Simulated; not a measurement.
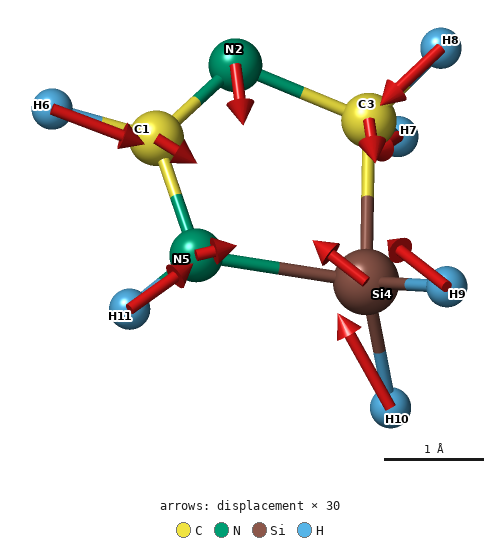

This is a relaxation of C₂H₆N₂Si. The starting structure is drawn; red arrows show the displacements, magnified 30 times. The two geometries are superimposed by the best rigid fit.

Style: ball-and-stick. Shown at a tilt.

The start comes from PBE-D4/def2-SVP.

These are results of RKS PBE0-D4/def2-TZVP, not measurements.

Input
```yaml
crystal:
  periodic: [false, false, false]
  atoms:
    - {symbol: C, position_ang: [-1.355405, -0.510218, -0.255904]}
    - {symbol: N, position_ang: [-0.651441, -1.392052, 0.365706]}
    - {symbol: C, position_ang: [0.712283, -0.918923, 0.643581]}
    - {symbol: Si, position_ang: [0.846614, 0.861374, -0.082357]}
    - {symbol: N, position_ang: [-0.846909, 0.737134, -0.609232]}
    - {symbol: H, position_ang: [-2.405582, -0.726743, -0.530932]}
    - {symbol: H, position_ang: [0.902968, -0.941368, 1.738995]}
    - {symbol: H, position_ang: [1.453832, -1.618063, 0.199044]}
    - {symbol: H, position_ang: [1.792446, 1.066912, -1.237808]}
    - {symbol: H, position_ang: [1.063064, 1.988907, 0.893912]}
    - {symbol: H, position_ang: [-1.446470, 1.396141, -1.104405]}
basis:
  gaussian: {orbitals: def2-TZVP}
hamiltonian: {xc: pbe0, dispersion: d4}
relax: {f_tol: 0.005, max_steps: 150}
```

Command:
```bash
dft run in.yaml --threads 4 --pin off --events-out ev --progress --plain --max-ram 10444MiB
```

Atoms of which element are displaced furthest, and by how much?

Answer. Hydrogen: up to 0.037 Å, against 0.024 Å for silicon.

What did the optimiser do to the structure, and how much energy did it gain?

Answer. The largest moves after the best rigid fit, 0.037 Å, are those of H9 and H10. Largest moves by element: H 0.037 Å, Si 0.024 Å, N 0.022 Å, C 0.017 Å. Near-neighbour distances that change, for instance: Si4–N5 1.778 → 1.745 Å, C3–Si4 1.927 → 1.897 Å, Si4–H10 1.507 → 1.488 Å, C1–H6 1.107 → 1.089 Å. The energy falls by 0.066 eV in 4 accepted moves (5 points after the start). The largest force component goes from 0.9 to 0.0044 eV/Å. The line search rejected the trial step at point 3 of the run, counted from 0. Cost: 16 s on 4 threads of Arm Neoverse V2, with other jobs on the host.
